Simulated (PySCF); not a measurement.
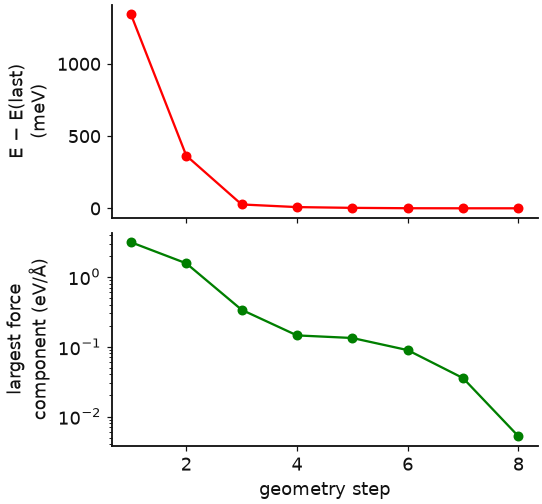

History of a geometry optimisation. The start has point group C4v, which is kept. A held symmetry can leave a saddle point.

- system: TeH5 molecule, multiplicity 2
- method: UKS-based PBE0, Te def2-TZVP with ECP28, H def2-TZVP; non-relativistic Hamiltonian with scalar-relativistic core potentials; density fitting in PySCF

Question: How did it end, and what did it gain?

Answer: The optimisation met its thresholds at geometry 8, counting the start as the first. The energy fell by about 1300 meV from the first step to the last. The largest force component goes from about 3.1 eV/Å at the start to 5 × 10⁻³ eV/Å at the end.

Question: By which step was nine tenths of the energy gained?

Answer: By step 3 of 8.

The PySCF run behind this (6 atoms in its input) took 33 s (wall time) on 2 threads of AMD EPYC 7R43 (Zen 3). The host was shared, so the time is rough.
